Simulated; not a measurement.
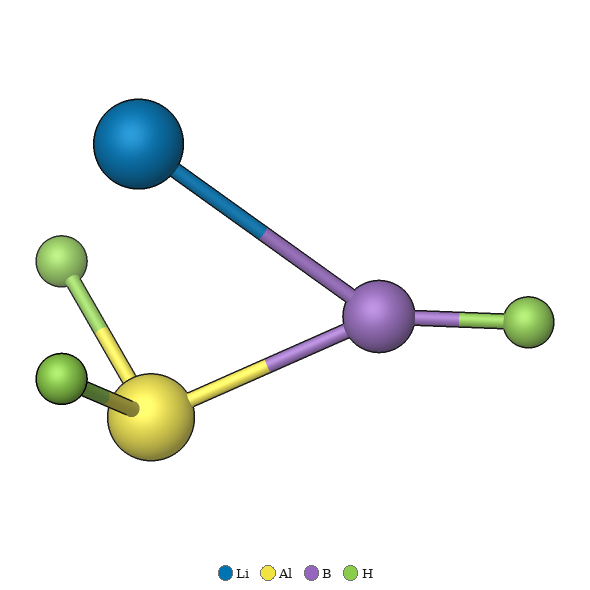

Figure made from data computed with an electronic-structure code.

Rendered structure (ball-and-stick style).

Description:

The molecule is AlBH₃Li. The point group is Cs.

The PBE0-D4/def2-TZVP run behind this (6 atoms in its input) took 9.5 s of wall time on 2 threads of Intel Xeon Platinum 8175M. The host was shared with other jobs. The program was a development build.
